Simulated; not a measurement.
**Run report: Ti, single-point calculation**

System: Ti (2 atoms in the cell).
Method: DFT, PBE, all-electron PAW with datasets made for the crystal, scalar-relativistic, no spin polarisation.

It belongs to a series of runs on one base structure; here: volume scaled by 1, crystal datasets. Figures and captions count atoms from 1; the log counts them from 0 in places.

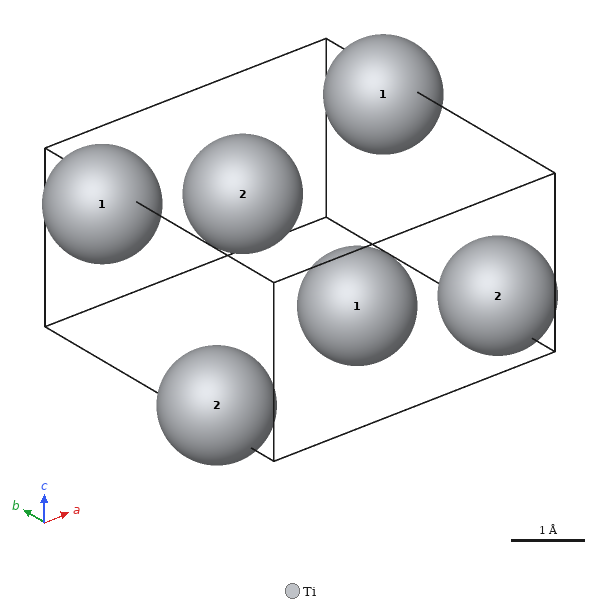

Figure 1. The structure as given in the input (spheres-only view of the cell 2 times as large as that of the calculation, set on its symmetry axes, seen at an oblique angle; atoms are numbered from 1 in the order of the input).

### Input
```yaml
crystal:
  lattice:
    - [-2.4969842691, 2.4969842691, 1.4018794898]
    - [2.4969842691, -2.4969842691, 1.4018794898]
    - [2.4969842691, 2.4969842691, -1.4018794898]
  atoms:
    - { symbol: Ti, position: [-0.375, -0.125, -0.25] }
    - { symbol: Ti, position: [0.375, 0.125, 0.25] }
kpoints:
  mp_grid: { grid: [15, 15, 15] }
scf:
  occupations: { method: fermi_dirac, width: 0.1 }
hamiltonian:
  xc: pbe
  pseudopotentials: { kind: all_electron, datasets: crystal }
output:
  forces: true
  stress: true
  eigenvalues: true
```

Run on 1 thread of Arm Neoverse V2, 24 GiB of memory available, shared host.

Launched with:
```bash
dft run input.yaml --threads 1 --pin off --max-ram 2048MiB --backend cpu --events-out ev --progress --plain --runs-dir out
```

### Output
```
hamiltonian.pseudopotentials.datasets: crystal makes datasets for this crystal and solves the spheres of its atoms anew in each pass: cutoff 320.0 eV, the density's 1280.0 eV; recipe ac9d246c9416.33, for an error of 0.50 meV an atom under PBE, 1.0 meV for the cell; an energy difference from a run of another recipe may be off by several times the error for the cell, under r2SCAN by more, where some 0.1 meV an atom stays at smaller errors; Ti in spheres of 1.296 Å, 4 of its electrons in bands, 8 on its site; only band paths and densities of states list, in semicore columns, the levels of the semicore shells that are solved separately: 3s of Ti, 3p of Ti
band count auto-derived: 13 (N_el = 8.0; filled up to band 4; 8 by the electrons, moments and atoms)
Engine: dft, aarch64-unknown-linux-gnu
Pseudopotentials: kind: all_electron
Pseudopotential: Ti, paw, valence charge 12, recommended cutoff 320 eV (normal), crystal/all_electron/pbe/scalar/gaussian/Ti, Koelling and Harmon's equation, gaussian nucleus
Functional definition: PBE
  parameter kappa = 0.804
  parameter beta = 0.06672455060314922
  exchange = pbe_x(kappa = kappa, mu = beta*pi^2/3)
  correlation = pbe_c(beta = beta)
Crystal: 2 atoms, lattice volume = 34.962 Å³
Basis set: ecut = 320 eV, 461 PW (Γ), exchange–correlation on 48×48×48 points (8 copies of the dense FFT grid, shifted against one another)
Bands: 13, of which v1, the nominal top of the filled ones, is band 4 counted from 1 (3 counted from 0)
Symmetry: 16 space group operations
Space group: I41/amd (ITA 141), of the structure as read, at distance tolerance 3.3e-5 Å
k-points: 288 of 3375
Non-local potential: Ti, projectors of the file, l = 0: 1, l = 1: 1, l = 2: 2
PAW form: soft (Blöchl's): semilocal exchange-correlation on the pseudo side does not see the compensation charge
PAW one-centre angular grid: Ti, 590 points (default); XC on its mesh's 1931 points in the sphere
Initial density: superposition of atomic densities (neutral atoms: chi_scale 0, normalization atom)
Initial wavefunctions: pseudopotential atomic-orbital guess
Functional: x = pbe(κ = 0.804, μ = 0.2195149727645171), c = pbe(β = 0.06672455060314922)
iter 1 solved again at ethr=8.77e-3 eV; its pass at ethr=1.00e-1 eV (dr2=7.02e-1 eV) is discarded
SCF iter   1: F=—  HF=-46466.107542 eV  |F-HF|=—  |Δ(HF+E_count)|=         —  Δρ=4.52e-2  dr2=7.06e-1  ethr=8.77e-3  ⟨swp⟩=2.0  Hψ=23549  notcnv=0
preconditioner: auto → none  [metal: Δε(μ)=0.011 eV  Ē_g=5.111 eV  σ=0.100 eV  W_gap=0.03  n_scr=4 (ndim 8)  ℏωp=17.8 eV  f_vac=0.000  D(μ)=2.80/eV (n_scr^D=36)  sad-step TF]
iter 2 solved again at ethr=8.53e-4 eV; its pass at ethr=8.77e-3 eV (dr2=6.83e-2 eV) is discarded
SCF iter   2: F=—  HF=-46465.869610 eV  |F-HF|=—  |Δ(HF+E_count)|=   2.38e-1  Δρ=1.50e-2  dr2=6.37e-2  ethr=8.53e-4  ⟨swp⟩=2.4  Hψ=14619  notcnv=0  defer=4
SCF iter   3: F=—  HF=-46465.851805 eV  |F-HF|=—  |Δ(HF+E_count)|=   1.78e-2  Δρ=3.31e-3  dr2=1.26e-3  ethr=7.97e-4  ⟨swp⟩=3.0  Hψ=8278  notcnv=0  defer=10
SCF iter   4: F=—  HF=-46465.849160 eV  |F-HF|=—  |Δ(HF+E_count)|=   2.64e-3  Δρ=4.36e-4  dr2=3.54e-5  ethr=1.58e-5  ⟨swp⟩=3.1  Hψ=10903  notcnv=0  defer=9
SCF iter   5: F=—  HF=-46465.849612 eV  |F-HF|=—  |Δ(HF+E_count)|=   4.52e-4  Δρ=2.67e-4  dr2=1.79e-5  ethr=4.42e-7  ⟨swp⟩=3.0  Hψ=10503  notcnv=0  defer=7
SCF iter   6: F=—  HF=-46465.849610 eV  |F-HF|=—  |Δ(HF+E_count)|=   2.35e-6  Δρ=1.08e-4  dr2=2.80e-6  ethr=2.23e-7  ⟨swp⟩=3.0  Hψ=5842  notcnv=0  defer=3
SCF iter   7: F=—  HF=-46465.849608 eV  |F-HF|=—  |Δ(HF+E_count)|=   1.12e-6  Δρ=1.66e-5  dr2=7.40e-8  ethr=3.50e-8  ⟨swp⟩=2.0  Hψ=5295  notcnv=0  defer=1
SCF iter   8: F=-46465.849608 eV  HF=-46465.849608 eV  |F-HF|=1.30e-9  |Δ(HF+E_count)|=   1.52e-8  Δρ=2.51e-6  dr2=2.29e-9  ethr=9.25e-10  ⟨swp⟩=3.0  Hψ=6144  notcnv=0  defer=1
SCF 1 converged in 8 iterations: F = -46465.849608 eV  dr2 = 2.29e-9
  Residual-converged pass: ⟨swp⟩=3.7  Hψ=6535  notcnv=0  max |occ|·‖R‖ = 5.3e-6 eV (tolerance 5.3e-6 eV)  dr2=1.97e-9  dr2_onsite=7.59e-10  max |Δocc| = 4.8e-9
  greatest PAW one-centre occupation: 0.284 electrons in one spin orbital (limit 2), on the Ti atom at site 1 (counted from 0), in its partial waves of l = 2
```

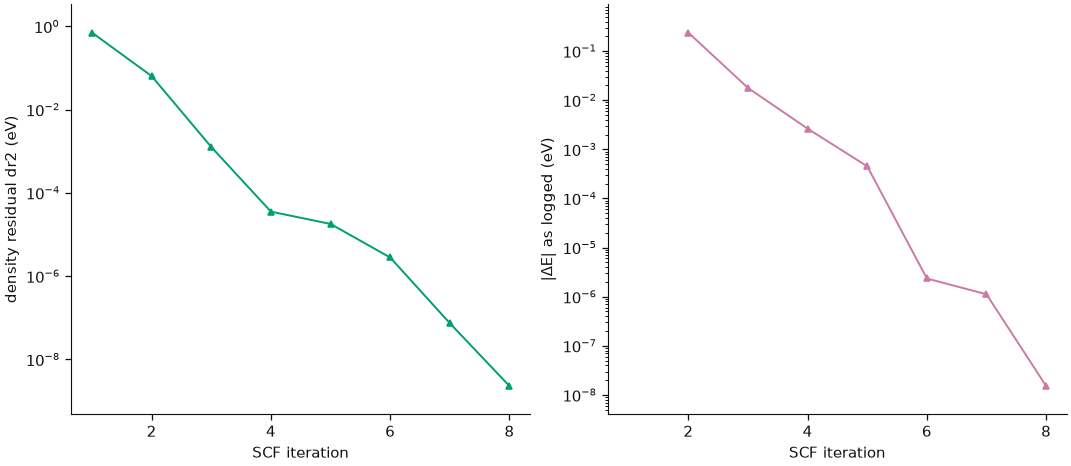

Figure 2. Convergence of the self-consistent field: density residual dr2 and size of the energy change against the SCF iteration. The residual falls at every step.

```
SCF converged after 8 iterations
Free energy (F): -46465.849608 eV
Harris-Foulkes:  -46465.849608 eV  (|F-HF|=1.30e-9)
Internal energy: -46465.742492 eV  (E = F + TS)
E sigma→0 (E₀):  -46465.796050 eV
Entropy (-TS):   -0.107117 eV (-53.558 meV/atom)
Past the cutoff: the bands carry plane waves up to 1.75 times it, of which those up to 1.5 times it add -0.000132 eV an atom, each by itself; the spheres take 0.000058 eV an atom off the energy for waves past 1.75 times it
By the cutoff:   a pressure is off by up to 0.006 GPa (1.2 times the spheres' own share and the shells' term, over an atom's volume, and 0.004 GPa: a bound that held against runs at twice the plane waves)
Past the cutoffs: a stress includes 0.0023 GPa for waves and charges beyond them, in addition to the slope of what the spheres take
In the spheres:  the bands' charges fall short by 5.2e-7 e at most (sound up to 1e-3), those of shells solved beside the bands by 1.5e-7 e (sound up to 5e-4)
Fermi energy:    13.396828 eV
--- Per-component energies (eV) ---
  E_band       = 95.675962
  E_kinetic    = 100.515871
  E_local      = -1256.475788  (includes V_loc(G=0)·N_el)
  E_nonlocal   = 55.404629
  E_hartree    = 668.444760
  E_xc         = -135.730933
  E_vxc        = -122.335636  (∫ρ·V_xc dr)
  E_paw        = -47607.676701  (= ΣΔE_a)
  E_vpaw       = -4011.304367  (= ΣTr[D̂ρ^β])
  E_ewald      = -2283.208459
  E_smearing   = -0.107117  (= −TS)
  E_closure    = 3992.984129  (closes the sum)
  Σ components = -46465.849608   (vs F -46465.849608, Δ=0.00e0)
  The terms above E_closure are by the made datasets' own strengths, without shells solved beside the bands.
--- Forces (eV/Å), atoms counted from 1 ---
  atom   1  Ti     0.00000000    -0.00000000     0.00000000
  atom   2  Ti    -0.00000000    -0.00000000     0.00000000
  max |Σ_I F_I| component: 5.55e-17 eV/Å
--- Stress (GPa, compression-positive) ---
       -0.028169       0.000000       0.000000
        0.000000      -0.028169       0.000000
       -0.000000      -0.000000      -0.012454
  P = ⅓ Tr σ = -0.0229 GPa (-0.229 kbar)
  It holds what live shells' own plane waves past their cutoff add
--- Band table (eV; the first three rows and the last of 288) ---
  k-point 0: bands = ["7.6425", "10.8146", "12.5399", "12.9620", "13.6655", "15.8734", "15.8734", "15.9147", "15.9147", "17.5338", "18.1924"]
  k-point 1: bands = ["7.7076", "10.8527", "12.5630", "12.9316", "13.6299", "15.8748", "15.9035", "15.9413", "15.9503", "17.4886", "17.9004"]
  k-point 2: bands = ["7.9001", "10.9592", "12.6331", "12.8521", "13.5360", "15.8621", "15.9798", "16.0174", "16.0398", "17.3583", "17.3683"]
  k-point 287: bands = ["11.3684", "11.4619", "13.5423", "13.5846", "13.5997", "13.7148", "15.6524", "15.7223", "16.1934", "16.1936", "16.2525"]
```

### Results in brief

- outcome: converged
- space group (tolerance 0.01 Å): I4₁/amd (141)
- electrons in bands (core shells apart): 8
- free energy: −46465.8496 eV
- Fermi energy: 13.397 eV
- pressure: −0.02 GPa
- largest force (length of the vector): under 0.001 eV/Å
- wall time: 19 s
- peak memory: 0.61 GiB
